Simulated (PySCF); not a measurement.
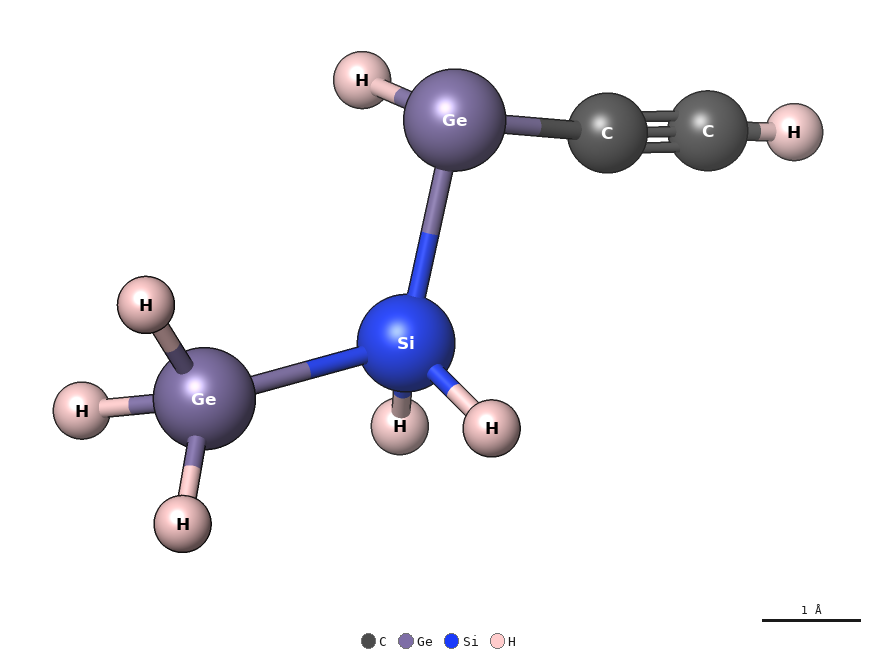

Ball-and-stick drawing of a structure. Double and triple bonds are drawn as two and three sticks.

State: charge −1, singlet. The computed structure is the end point of a GFN2-xTB optimisation. No frequency run is at hand to confirm it as a minimum.

Question: What is the molecular formula?

Answer: C2H7Ge2Si(-), 12 atoms: 2 carbon, 7 hydrogen, 2 germanium and 1 silicon.

Question: Name functional groups in it.

Answer: Among them: alkyne, Si–H bond.

Question: What is the point group of this geometry?

Answer: C1.

Run time: the TDDFT CAM-B3LYP/def2-SVPD run behind this (12 atoms in its input) took 53 s on one thread of Intel Xeon at 2.7 GHz, with a peak memory of 0.94 GiB. The host was shared, so the time is rough.
